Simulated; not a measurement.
# The 1T-FeBrI monolayer under a gate

Aim: charge, voltage and capacitance of the 1T-FeBrI monolayer in a field-effect set-up.

Method: plane-wave DFT, PBE-D3(BJ), built-in PAW.

### 1. The starting structure

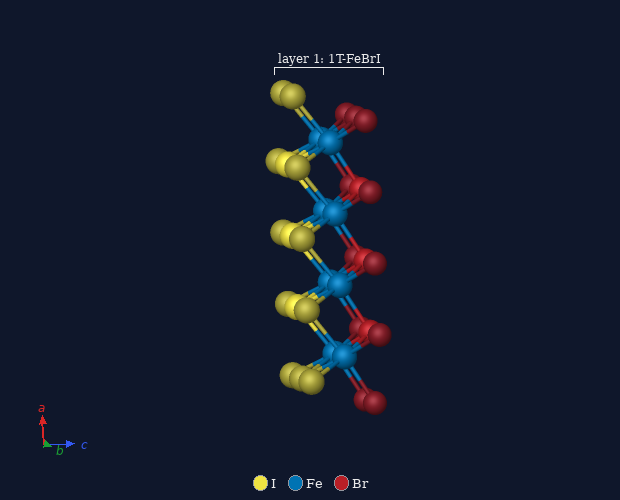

The cell as given, from the side, with the c axis across the page (iodine yellow, iron blue, bromine red). 3×1×1 cells are drawn. Some periodic images of atoms are drawn too.

The cell holds 3 atoms: 1 I, 1 Fe and 1 Br. Its edges and angles: a = 3.576 Å, b = 3.576 Å, c = 37.047 Å, α = 90.0°, β = 90.0°, γ = 120.0°. Vacuum lies along c.

### 2. Relaxation

The starting cell is a guess, so the in-plane lattice and the atoms are relaxed first, with the slab cut off from its images along the normal.

The input, input.yaml:

```yaml
crystal:
  lattice:
    - [3.575914, 0.0, 0.0]
    - [-1.787957, 3.0968323657, 0.0]
    - [0.0, 0.0, 37.0467907673]
  atoms:
    - { symbol: I, position: [0.6666666667, 0.3333333333, 0.4588791538] }
    - { symbol: Fe, position: [0.0, 0.0, 0.5043243863], spin: 4.0 }
    - { symbol: Br, position: [0.3333333333, 0.6666666667, 0.5411208462] }
  periodic: [true, true, false]
magnetization:
  spin_polarized: true
kpoints:
  mp_grid: { grid: [12, 12, 1] }
hamiltonian:
  xc: pbe
  dispersion: d3bj
scf:
  occupations: { method: fermi_dirac, width: 0.05 }
  convergence: { dr2_threshold: 1.0e-09 }
relax:
  f_tol: 0.004
  max_steps: 90
  cell: {}
output:
  write_potential: true
  write_density: true
  volumetric_format: npy
```

Launch:

```console
> dft run input.yaml --threads 4 --pin off --max-ram 12288MiB --backend cpu --events-out ev --progress --plain --runs-dir out
```

Numbers of over 12 decimals in the logs are rounded to 6 here.

The log of the run:

```text
Warning: relax.cell: scf.convergence.dr2_threshold = 1e-9 eV is looser than the 1.76243804535e-10 eV advised for a relaxation that steers and ends on the stress (1e-10 eV for each atom of the cell: 3, times the square of relax.cell.stress_2d_tol = 0.05 N/m over 13.0 Å (the atoms' height at the walk's start and 5 Å past either face), 3.832e-2 GPa, over a crystal's default 0.05). What an SCF threshold leaves in a stress goes as its square root, and in the free energy as the threshold itself, and one threshold admits the most on a small cell: [figures from the program's tests cut] Set scf.convergence.dr2_threshold to 1.76243804535e-10 eV or tighter. [rest of the remark cut]
Engine: dft, aarch64-unknown-linux-gnu
Pseudopotentials: kind: paw
Pseudopotential: I, paw, valence charge 17, recommended cutoff 420 eV (normal), I.paw
Pseudopotential: Fe, paw, valence charge 16, recommended cutoff 420 eV (normal), Fe.paw
Pseudopotential: Br, paw, valence charge 7, recommended cutoff 420 eV (normal), Br.paw
Functional definition: PBE
  parameter kappa = 0.804
  parameter beta = 0.066725
  exchange = pbe_x(kappa = kappa, mu = beta*pi^2/3)
  correlation = pbe_c(beta = beta)
Crystal: 3 atoms, lattice volume = 410.256 Å³
Basis set: ecut = 420 eV, 7893 PW (Γ), exchange–correlation on 48×48×500 points (8 copies of the dense FFT grid, shifted against one another)
Bands: 27, of which v1, the nominal top of the filled ones, is band 20 counted from 1 (19 counted from 0)
Symmetry: 6 space group operations
Space group: P3m1 (ITA 156), of the structure as read, at distance tolerance 7.4e-5 Å
Magnetic group: BNS 156.49 (UNI 1279), of the structure as read, at distance tolerance 7.4e-5 Å
k-points: 19 of 144 (time reversal used)
Non-local potential: I, projectors of the file, l = 0: 2, l = 1: 2, l = 2: 2, l = 3: 2
Non-local potential: Fe, projectors of the file, l = 0: 3, l = 1: 2, l = 2: 3, l = 3: 1
Non-local potential: Br, projectors of the file, l = 0: 2, l = 1: 2, l = 2: 2
PAW form: soft (Blöchl's): semilocal exchange-correlation on the pseudo side does not see the compensation charge
PAW one-centre angular grid: I, 590 points (default); XC on 64 Gauss nodes
PAW one-centre angular grid: Fe, 590 points (default); XC on 64 Gauss nodes
PAW one-centre angular grid: Br, 110 points (default); XC on 64 Gauss nodes
Initial density: superposition of atomic densities (neutral atoms: chi_scale 0, normalization atom)
Starting moments: Σ|m| = 4 μB on 1 of 3 sites
Initial wavefunctions: pseudopotential atomic-orbital guess
Functional: x = pbe(κ = 0.804, μ = 0.219515), c = pbe(β = 0.066725)
iter 1 solved again at ethr=8.81e-4 eV; its pass at ethr=3.10e-3 eV (dr2=3.52e-1 eV) is discarded
SCF iter   1: F=—  HF=-14776.829913 eV  |F-HF|=—  |Δ(HF+E_count)|=         —  Δρ=6.29e-3 (↑4.66e-3 ↓6.29e-3)  dr2=3.57e-1  dr2_m=4.82e-2  M=3.999 μB ∫|m|=4.014 μB  β_m=0.30  ethr=8.81e-4  ⟨swp⟩=1.8  Hψ=11254  notcnv=0
Mixer restart at iter 1: flushing history
preconditioner: auto → LDOS  [metal: Δε(μ)=0.027 eV  Ē_g=10.079 eV  σ=0.050 eV  W_gap=0.14  n_scr=20 (ndim 8)  ℏωp=8.6 eV  f_vac=0.806  D(μ)=1.61/eV (n_scr^D=8)]
spin=Collinear: LDOS preconditioning applied to the charge; magnetization (m = ρ↑ − ρ↓) channel mixes plain (no charge-response kernel on spin).
SCF iter   2: F=—  HF=-14777.155532 eV  |F-HF|=—  |Δ(HF+E_count)|=   3.26e-1  Δρ=4.11e-3 (↑3.51e-3 ↓4.11e-3)  dr2=7.29e-2  dr2_m=2.95e-2  M=3.998 μB ∫|m|=4.016 μB  β_m=0.40  ethr=8.81e-4  ⟨swp⟩=5.3  Hψ=2530  notcnv=0  defer=14
SCF iter   3: F=—  HF=-14777.470950 eV  |F-HF|=—  |Δ(HF+E_count)|=         —  Δρ=4.59e-3 (↑4.59e-3 ↓3.37e-3)  dr2=3.23e-2  dr2_m=4.96e-2  M=3.902 μB ∫|m|=3.925 μB  β_m=0.40  ethr=1.82e-4  ⟨swp⟩=4.5  Hψ=2682  notcnv=0  defer=52
SCF iter   4: F=—  HF=-14777.525045 eV  |F-HF|=—  |Δ(HF+E_count)|=         —  Δρ=3.52e-3 (↑3.52e-3 ↓2.50e-3)  dr2=9.83e-3  dr2_m=3.00e-2  M=3.894 μB ∫|m|=3.920 μB  β_m=0.40  ethr=8.07e-5  ⟨swp⟩=2.7  Hψ=1678  notcnv=0  defer=54
SCF iter   5: F=—  HF=-14777.558470 eV  |F-HF|=—  |Δ(HF+E_count)|=   3.34e-2  Δρ=2.54e-3 (↑2.54e-3 ↓1.73e-3)  dr2=5.44e-3  dr2_m=1.53e-2  M=3.886 μB ∫|m|=3.916 μB  β_m=0.70  ethr=2.46e-5  ⟨swp⟩=2.6  Hψ=1670  notcnv=0  defer=54
SCF iter   6: F=—  HF=-14777.580474 eV  |F-HF|=—  |Δ(HF+E_count)|=   2.20e-2  Δρ=4.90e-4 (↑1.28e-4 ↓4.90e-4)  dr2=4.90e-4  dr2_m=2.94e-4  M=3.866 μB ∫|m|=3.901 μB  β_m=0.75  ethr=1.36e-5  ⟨swp⟩=3.2  Hψ=2226  notcnv=0  defer=54
SCF iter   7: F=—  HF=-14777.581026 eV  |F-HF|=—  |Δ(HF+E_count)|=   5.52e-4  Δρ=2.58e-4 (↑1.14e-4 ↓2.58e-4)  dr2=2.25e-4  dr2_m=7.59e-5  M=3.866 μB ∫|m|=3.901 μB  β_m=0.87  ethr=1.23e-6  ⟨swp⟩=3.4  Hψ=2393  notcnv=0  defer=56
SCF iter   8: F=—  HF=-14777.581241 eV  |F-HF|=—  |Δ(HF+E_count)|=   2.16e-4  Δρ=1.74e-4 (↑8.68e-5 ↓1.74e-4)  dr2=1.30e-4  dr2_m=3.19e-5  M=3.867 μB ∫|m|=3.902 μB  β_m=0.89  ethr=5.63e-7  ⟨swp⟩=2.7  Hψ=1963  notcnv=0  defer=56
SCF iter   9: F=—  HF=-14777.581289 eV  |F-HF|=—  |Δ(HF+E_count)|=   4.77e-5  Δρ=7.99e-5 (↑4.47e-5 ↓7.99e-5)  dr2=3.15e-5  dr2_m=6.31e-6  M=3.867 μB ∫|m|=3.903 μB  β_m=0.89  ethr=3.26e-7  ⟨swp⟩=2.9  Hψ=2181  notcnv=0  defer=56
SCF iter  10: F=—  HF=-14777.581317 eV  |F-HF|=—  |Δ(HF+E_count)|=   2.81e-5  Δρ=2.11e-5 (↑1.40e-5 ↓2.11e-5)  dr2=8.41e-6  dr2_m=5.20e-7  M=3.867 μB ∫|m|=3.902 μB  β_m=0.79  ethr=7.87e-8  ⟨swp⟩=2.9  Hψ=2132  notcnv=0  defer=56
SCF iter  11: F=—  HF=-14777.581321 eV  |F-HF|=—  |Δ(HF+E_count)|=   3.54e-6  Δρ=1.27e-5 (↑1.27e-5 ↓6.07e-6)  dr2=1.25e-6  dr2_m=1.51e-7  M=3.866 μB ∫|m|=3.902 μB  β_m=0.67  ethr=2.10e-8  ⟨swp⟩=3.7  Hψ=2326  notcnv=0  defer=56
SCF iter  12: F=—  HF=-14777.581321 eV  |F-HF|=—  |Δ(HF+E_count)|=   2.96e-7  Δρ=2.72e-6 (↑1.88e-6 ↓2.72e-6)  dr2=2.18e-8  dr2_m=1.65e-8  M=3.866 μB ∫|m|=3.902 μB  β_m=0.75  ethr=3.12e-9  ⟨swp⟩=3.3  Hψ=1985  notcnv=0  defer=56
SCF iter  13: F=—  HF=-14777.581321 eV  |F-HF|=—  |Δ(HF+E_count)|=   2.79e-7  Δρ=1.04e-6 (↑8.09e-7 ↓1.04e-6)  dr2=3.29e-9  dr2_m=2.40e-9  M=3.866 μB ∫|m|=3.902 μB  β_m=0.88  ethr=5.44e-11  ⟨swp⟩=3.4  Hψ=2269  notcnv=0  defer=56
SCF iter  14: F=—  HF=-14777.581321 eV  |F-HF|=—  |Δ(HF+E_count)|=   1.26e-8  Δρ=3.40e-7 (↑2.87e-7 ↓3.40e-7)  dr2=1.16e-9  dr2_m=8.52e-11  M=3.866 μB ∫|m|=3.902 μB  β_m=0.77  ethr=8.23e-12  ⟨swp⟩=3.1  Hψ=2192  notcnv=0  defer=56
SCF iter  15: F=-14777.581321 eV  HF=-14777.581321 eV  |F-HF|=7.93e-10  |Δ(HF+E_count)|=   1.27e-9  Δρ=8.09e-8 (↑8.09e-8 ↓7.69e-8)  dr2=3.94e-11  dr2_m=1.35e-11  M=3.866 μB ∫|m|=3.902 μB  ethr=2.50e-12  ⟨swp⟩=8.8  Hψ=7393  notcnv=0
SCF 1 converged in 15 iterations: F = -14777.581321 eV  dr2 = 3.94e-11
[...]
iter 1 solved again at ethr=1.93e-6 eV; its pass at ethr=3.10e-3 eV (dr2=7.73e-4 eV) is discarded
SCF iter   1: F=—  HF=-14778.045639 eV  |F-HF|=—  |Δ(HF+E_count)|=         —  Δρ=1.95e-5 (↑1.95e-5 ↓1.42e-5)  dr2=1.27e-7  dr2_m=8.70e-8  M=4.000 μB ∫|m|=4.029 μB  β_m=0.65  ethr=1.93e-6  ⟨swp⟩=4.7  Hψ=12517  notcnv=0
eigensolver tolerance schedule: the retry pair's looser diagonalisation over-reported the residual by 6087.98 of it (diagonalisation noise at an unbounded share of the residual, at the tolerance the schedule requests for it); recorded, not acted on — ethr = c·dr2/N_el stays at c = 1.0e-1
preconditioner: auto → LDOS  [metal: Δε(μ)=0.047 eV  Ē_g=9.236 eV  σ=0.050 eV  W_gap=0.22  n_scr=16 (ndim 8)  ℏωp=8.0 eV  f_vac=0.808  D(μ)=2.54/eV (n_scr^D=10)]
spin=Collinear: LDOS preconditioning applied to the charge; magnetization (m = ρ↑ − ρ↓) channel mixes plain (no charge-response kernel on spin).
SCF iter   2: F=—  HF=-14778.046469 eV  |F-HF|=—  |Δ(HF+E_count)|=   8.31e-4  Δρ=6.85e-6 (↑6.85e-6 ↓5.06e-6)  dr2=2.44e-8  dr2_m=1.13e-8  M=4.000 μB ∫|m|=4.029 μB  β_m=0.58  ethr=3.17e-10  ⟨swp⟩=5.6  Hψ=3753  notcnv=0
SCF iter   3: F=—  HF=-14778.046698 eV  |F-HF|=—  |Δ(HF+E_count)|=   2.29e-4  Δρ=1.68e-6 (↑1.68e-6 ↓1.25e-6)  dr2=5.53e-9  dr2_m=7.17e-10  M=4.000 μB ∫|m|=4.029 μB  β_m=0.58  ethr=6.11e-11  ⟨swp⟩=3.3  Hψ=2149  notcnv=0  defer=1
iter 4 met the thresholds in force, and the SCF goes on: an eigenvalue changes by 36.20 meV, over its tolerance of 0.06 meV (output.eigenvalues, Limitations)
SCF iter   4: F=-14778.046735 eV  HF=-14778.046733 eV  |F-HF|=2.29e-6  |Δ(HF+E_count)|=   3.46e-5  Δρ=2.32e-7 (↑2.32e-7 ↓2.08e-7)  dr2=3.80e-10  dr2_m=2.92e-11  M=4.000 μB ∫|m|=4.029 μB  β_m=0.58  ethr=2.50e-12  ⟨swp⟩=21.2  Hψ=9545  notcnv=0
iter 5 met the thresholds in force, and the SCF goes on: an eigenvalue changes by 11.70 meV, over its tolerance of 0.05 meV (output.eigenvalues, Limitations)
SCF iter   5: F=-14778.046735 eV  HF=-14778.046735 eV  |F-HF|=1.47e-7  |Δ(HF+E_count)|=   2.14e-6  Δρ=5.54e-8 (↑4.74e-8 ↓5.54e-8)  dr2=3.05e-11  dr2_m=3.12e-12  M=4.000 μB ∫|m|=4.029 μB  β_m=1.00  ethr=1.00e-12  ⟨swp⟩=12.4  Hψ=6917  notcnv=0
Mixer restart at iter 5: flushing history
iter 6 met the thresholds in force, and the SCF goes on: an eigenvalue changes by 0.06 meV, over its tolerance of 0.05 meV (output.eigenvalues, Limitations)
SCF iter   6: F=-14778.046735 eV  HF=-14778.046735 eV  |F-HF|=1.58e-10  |Δ(HF+E_count)|=   1.47e-7  Δρ=5.21e-8 (↑5.21e-8 ↓4.61e-8)  dr2=1.53e-10  dr2_m=4.23e-13  M=4.000 μB ∫|m|=4.029 μB  β_m=1.00  ethr=1.00e-12  ⟨swp⟩=10.5  Hψ=6399  notcnv=0  κ⁻¹=1.0e0(r=1)
SCF iter   7: F=-14778.046735 eV  HF=-14778.046735 eV  |F-HF|=1.20e-10  |Δ(HF+E_count)|=  2.91e-11  Δρ=3.74e-8 (↑1.47e-8 ↓3.74e-8)  dr2=7.05e-11  dr2_m=8.13e-13  M=4.000 μB ∫|m|=4.029 μB  ethr=1.00e-12  ⟨swp⟩=7.1  Hψ=5434  notcnv=0
WARN: dispersion: an atom stands within reach of a switch of its C6 between two reference coordination numbers of its element: through that C6 alone, e_disp changes by 0.025 eV or more while the distances to its neighbours run over a stretch of 0.05 Å that contains this geometry (sites counted from 0 in the run's list of atoms or, in a supercell that it derives, in that cell's: here a list of 3) — site 1 (Fe): coordination number 5.290 (about 5.05 to 5.53 with every neighbour 0.05 Å farther or nearer), switch near 5.393 between the references 1.648 (weight 1.00) and 9.138 (weight 0.00), e_disp changing by some 0.12 eV. [rest of the remark cut]
SCF 11 converged in 7 iterations: F = -14778.046735 eV  dr2 = 7.05e-11
relax step  11: F+E_penalty+E_count = -14778.04673482 eV  Δ(F+E_penalty+E_count) = -3.061e-5 eV  max|allowed force component| = 8.729e-4 eV/Å  Δτ_max = 0.0000 Å  P = +0.015 N/m  Ω = 470.046 Å³  fix = [c, alpha, beta]  reactions: c +0.000 N/m  stress off target by 1.49e-2 N/m on what of the cell is left free  SCF on the basis re-selected at this cell (its energy is not comparable with the rows above)  (7 SCF iters)
basis re-selected at this cell: Δ(F+E_penalty+E_count) = -3.061e-5 eV, ΔP = -0.001 N/m vs the last step (what re-selecting the basis moved, of the pressure what is left beyond the Pulay correction that the steps carried, after the strain that the cell walked since its last selection, with what the two solves' SCF thresholds leave and, on support functions, any second-order correction that the steps lacked; it is no m [...]
WARN: The output density's exchange-correlation potential varies sharply where the density is thin. Do not read a vacuum level from v_tot or v_xc, or from such a field of the output density. On a cell that repeats whose density bears no net charge and no dipole along the vacuum's axis use v_es (v_loc + v_h of the components); under efield.dipole_correction with no amplitude use v_es + v_field, which holds any externa [...]
SCF converged after 7 iterations
an eigenvalue changed by more than its tolerance at an iteration that met the thresholds in force, so the SCF went on 3 times, its first undamped step at iteration 5: the last check found none over its tolerance
Magnetization: 3.9999 μB (21.9999 up, 18.0001 down)
Absolute magnetization: 4.0290 μB (∫|ρ↑−ρ↓|, with the PAW one-centre terms)
Spin contamination: 0.0171 ħ² per cell (⟨S²⟩ above its minimum at these occupations)
Per-site moments (μB) at R_I (Å): [(0.179453, 1.146985), (3.427142, 1.087126), (0.144408, 1.087126)]
Free energy (F): -14778.046735 eV
Harris-Foulkes:  -14778.046735 eV  (|F-HF|=1.20e-10)
Internal energy: -14778.024917 eV  (E = F + TS)
E sigma→0 (E₀):  -14778.035826 eV
Entropy (-TS):   -0.021818 eV (-7.273 meV/atom)
Fermi energy:    -4.990376 eV
--- Per-component energies (eV) ---
  E_band       = -1260.264819
  E_kinetic    = 663.228104
  E_local      = -94130.318044  (includes V_loc(G=0)·N_el)
  E_nonlocal   = 210.084460
  E_hartree    = 46555.128712
  E_xc         = -506.074390
  E_vxc        = -378.127644  (∫ρ·V_xc dr)
  E_paw        = -8434.900225  (= ΣΔE_a)
  E_vpaw       = -735.389784  (= ΣTr[D̂ρ^β])
  E_aug_tail   = 0.000845  (compensation charges beyond the density's cutoff)
  E_ewald      = 40865.572433
  E_disp       = -0.746813  (pairwise vdW)
  E_smearing   = -0.021818  (= −TS)
  E_closure    = -0.000000  (closes the sum)
  Σ components = -14778.046735   (vs F -14778.046735, Δ=0.00e0)
--- Forces (eV/Å), atoms counted from 1 ---
  atom   1  I      0.00000000    -0.00000000    -0.00087268
  atom   2  Fe     0.00000000     0.00000000     0.00011985
  atom   3  Br     0.00000000     0.00000000     0.00075341
  max |Σ_I F_I| component: 5.78e-7 eV/Å
--- 2D stress c σ (N/m, compression-positive) ---
        0.014896       0.000000       0.000000
       -0.000000       0.014896       0.000000
        0.000000       0.000000       0.000000
  P = ½ c Tr σ = 0.0149 N/m
--- Band table (eV; the first three rows and the last of 38) ---
  k-point 0 ↑: bands = [... 16 lower, -8.0094, -7.5157, -6.7252, -6.7252, -5.3031, -5.3031, -2.1340, -0.7527, ... 3 higher]
  k-point 1 ↑: bands = [... 16 lower, -8.0339, -7.4716, -6.8970, -6.7556, -5.6317, -5.3604, -1.8720, -0.5628, ... 3 higher]
  k-point 2 ↑: bands = [... 16 lower, -8.0487, -7.4364, -7.1256, -6.8641, -6.2486, -5.4847, -1.3137, -0.3673, ... 3 higher]
  k-point 18 ↓: bands = [... 16 lower, -7.7448, -4.8532, -4.7782, -4.6269, -3.9187, -3.6104, -0.6481, 0.7735, ... 3 higher]
  the weakly bound empty levels are not read free of the cell's end (no_gap_told)
--- Relaxed structure (9 steps of the walk, 8 accepted, 2 SCFs on fresh bases) ---
  F+E_penalty+E_count = -14778.04673482 eV   max|allowed force component| = 8.729e-4 eV/Å   (the final SCF, on the basis selected at the relaxed cell)
  cell:  # Å, volume = 470.0462 Å³
    - [3.827628, 0, 0]
    - [-1.913814, 3.314823, 0]
    - [0, 0, 37.0467907673]
  atoms:
    - { symbol: I, position: [0.666667, 0.333333, 0.458152] }
    - { symbol: Fe, position: [0, 0, 0.503705] }
    - { symbol: Br, position: [0.333333, 0.666667, 0.542467] }
```

The job ended after 2.3 min (4 threads of Arm Neoverse V2, shared host; peak memory 1.1 GiB).

Relaxation path:

| step | energy less that of the first step (eV) | largest force component (eV/Å) | volume (Å³) |
| --- | --- | --- | --- |
| 1 | 0.0000 | 1.2540 | 410.26 |
| 2 | -0.3587 | 0.4960 | 435.75 |
| 3 | -0.3962 | 0.7170 | 474.89 |
| 4 | -0.4509 | 0.1617 | 480.72 |
| 5 | -0.4612 | 0.0342 | 472.07 |
| 6 | -0.4619 | 0.0258 | 468.67 |
| 7 | -0.4619 | 0.0306 | 468.92 |
| 8 | -0.4619 | 0.0034 | 469.08 |
| 9* | -0.4653 | 0.0038 | 469.08 |
| 10 | -0.4654 | 0.0009 | 470.05 |
| 11* | -0.4654 | 0.0009 | 470.05 |

Relaxation steps marked * repeat the geometry before them on a plane-wave basis chosen anew for their cell, so energy and pressure can jump there. Relaxation step 7 was tried and not accepted.

Forces are held to the 6 operations that the run works with; a distortion that breaks them can't arise in this run.

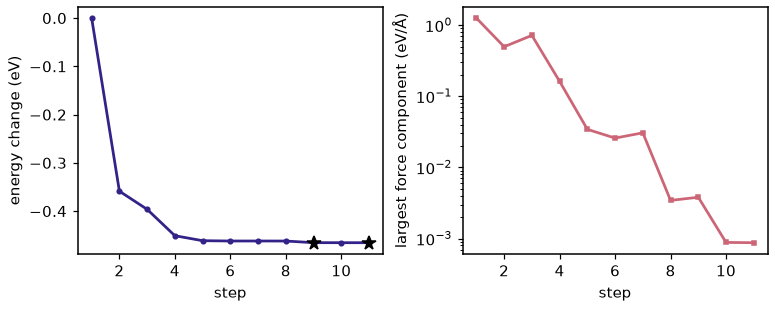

Energy and largest force along the relaxation. Stars mark steps on a basis chosen anew.

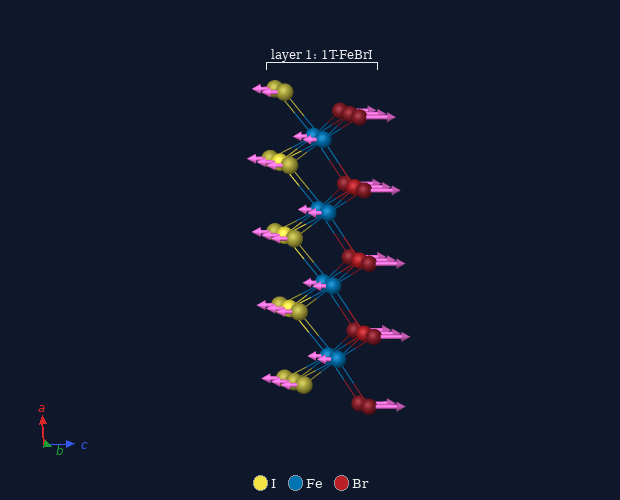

Displacements in the relaxation, exaggerated, measured against the changing cell; the longest in the cell stands for 0.05 Å. 3×1×1 cells are drawn. Some periodic images of atoms are drawn too.

| cell as run | before | after | change |
| --- | --- | --- | --- |
| a (Å) | 3.576 | 3.828 | +7.0 % |
| b (Å) | 3.576 | 3.828 | +7.0 % |

The atoms that moved most (Å, along periodic axes as changes of fractional coordinates times the final cell, across vacuum about the mean position):

| atom | dx | dy | dz | length |
| --- | --- | --- | --- | --- |
| Br3 | 0.000 | 0.000 | 0.050 | 0.050 |
| I1 | 0.000 | 0.000 | -0.027 | 0.027 |
| Fe2 | 0.000 | 0.000 | -0.023 | 0.023 |

The relaxed structure:

```xyz
3
Lattice="3.8276 0.0000 0.0000 -1.9138 3.3148 0.0000 0.0000 0.0000 37.0468" Properties=species:S:1:pos:R:3
I     1.9138    1.1049   16.9731
Fe    0.0000    0.0000   18.6607
Br    0.0000    2.2099   20.0967
```

This step gave:

```
energy at zero smearing : -14778.0358 eV
total moment            : 4.000 μB
site moments            : 0.1795, 3.427, 0.1444 μB
```

Site moment by atom:

| atom | site moment (μB) |
| --- | --- |
| I1 | 0.18 |
| Fe2 | 3.43 |
| Br3 | 0.14 |

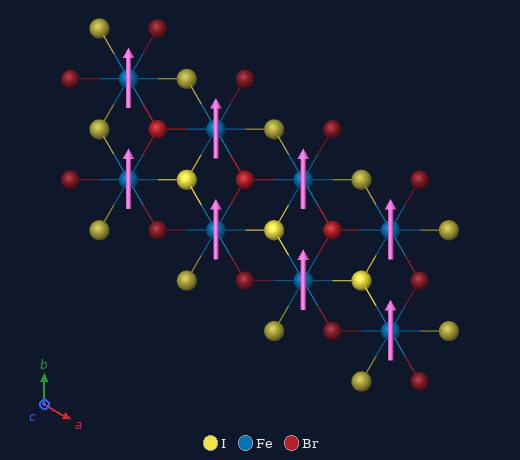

Site moment as arrows, the longest 3.43 μB. Up and down stand for the sign. Arrows give size and sign along the axis of quantisation, drawn up and down the page. 3×1×1 cells are drawn. Some periodic images of atoms are drawn too.

The lattice constant a goes from 3.576 to 3.828 Å.

[end of part 1 of 4]

[Logs are printed without paths, hosts, clocks, repeated set-up lines and the standing remarks that a program may print on its own settings, such as how far it seeks lower states.]

[Hosts, paths, dates, database ids (printed as entryN), source tags and the programs' standing remarks are cut or masked in the printed files.]

[Maps of the electrostatic potential energy from the program leave out the sawtooth potential of an applied field or a dipole correction, so their vacuum need not be flat; planar profiles and work functions include it.]
